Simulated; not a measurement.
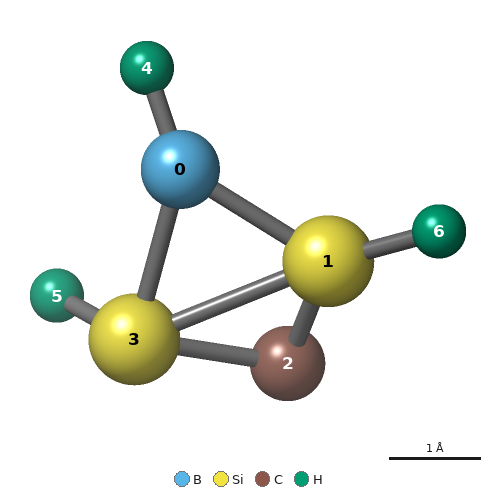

The picture shows the input geometry. Atoms are numbered from 0, in the order of the input.

Input:

```yaml
crystal:
  periodic: [false, false, false]
  atoms:
    - {symbol: B, position_ang: [-0.318583, -0.211044, -1.233361]}
    - {symbol: Si, position_ang: [-0.116221, -1.772807, -0.110130]}
    - {symbol: C, position_ang: [-0.326276, -1.030298, 1.475252]}
    - {symbol: Si, position_ang: [0.450641, 0.427732, 0.548638]}
    - {symbol: H, position_ang: [-0.989831, 0.168717, -2.134876]}
    - {symbol: H, position_ang: [-0.544932, 1.530262, 0.699539]}
    - {symbol: H, position_ang: [-0.063216, -3.115593, -0.568951]}
basis:
  gaussian: {orbitals: def2-SVP}
hamiltonian: {xc: pbe, dispersion: d4}
relax: {f_tol: 0.03, max_steps: 250}
```

It was started with:

```sh
dft run in.yaml --threads 2 --pin off --events-out ev --progress --plain --max-ram 4352MiB
```

Result (its end):

```
mean field -17495.54407716 eV, -642.9493859298 hartree, gradient 1.4e-5 eV, S^2 0.000000; 1 other end points of the search recorded, 0 dependent functions left out
the calculation of the forces begins
reference -17495.54410981 eV, -642.9493871297 hartree; 21, 21 occupied and 58, 58 virtual orbitals, 878 factors
Total energy: -17495.72438356 eV, -642.9560120679 hartree
Atom 0 at    -0.468785    -0.224379    -1.347074 Å, force    -0.001723     0.005230    -0.010356 eV/Å
Atom 1 at    -0.157907    -1.809172    -0.248169 Å, force    -0.007408     0.021986     0.026961 eV/Å
Atom 2 at    -0.861123    -1.027619     1.239236 Å, force     0.010112     0.003870    -0.018135 eV/Å
Atom 3 at    -0.232938     0.491541     0.455339 Å, force    -0.000388    -0.029867     0.006315 eV/Å
Atom 4 at    -1.148344     0.048642    -2.311039 Å, force    -0.004539     0.001791    -0.008944 eV/Å
Atom 5 at     0.403164     1.649693     1.174392 Å, force     0.000585     0.003480     0.003905 eV/Å
Atom 6 at     0.557515    -3.131737    -0.286572 Å, force     0.003360    -0.006490     0.000252 eV/Å
Dipole moment:     0.293847     0.077386    -0.221666 e Å
```

Run time: the run behind this (7 atoms in its input) took 16 s of wall time on 2 threads of Arm Neoverse V1. The host was shared, so the time is rough. The program was a development build.
